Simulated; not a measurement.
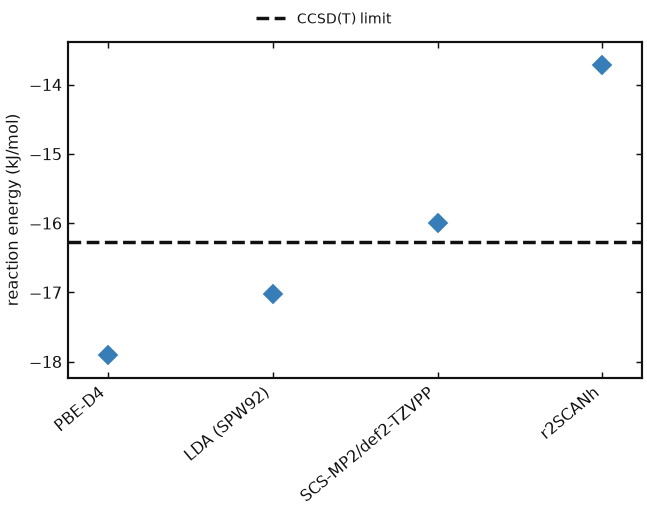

Electronic reaction energy of CH₄BFOS (FBOCS) + AlNH₄ ([NH2][AlH2]) → CH₆AlNS ([AlH2][NH]CS) + BH₂OF (OBF) (SMILES in brackets) at several levels (functionals in def2-TZVPP unless a basis is named), isolated molecules at PBE0-D4 triple-zeta geometries, minima by their frequencies, no zero-point or thermal terms. The line is frozen-core CCSD(T) at the basis limit (MP2 extrapolated from triple and quadruple zeta, plus CCSD(T) less MP2 in a smaller set). No dispersion term is added to r2SCANh. The distance of SCS-MP2/def2-TZVPP to the limit includes basis error.

Question: What range do the values span, the line included?

Answer: From −17.9 kJ/mol (PBE-D4) to −13.7 kJ/mol (r2SCANh).

Question: Give the values.

Answer:
| level | kJ/mol | less CCSD(T) limit |
| --- | --- | --- |
| PBE-D4 | −17.9 | −1.6 |
| LDA (SPW92) | −17.0 | −0.7 |
| SCS-MP2/def2-TZVPP | −16.0 | 0.3 |
| r2SCANh | −13.7 | 2.6 |
| CCSD(T) limit | −16.3 | 0.0 |

Note: one conformer of each flexible molecule.
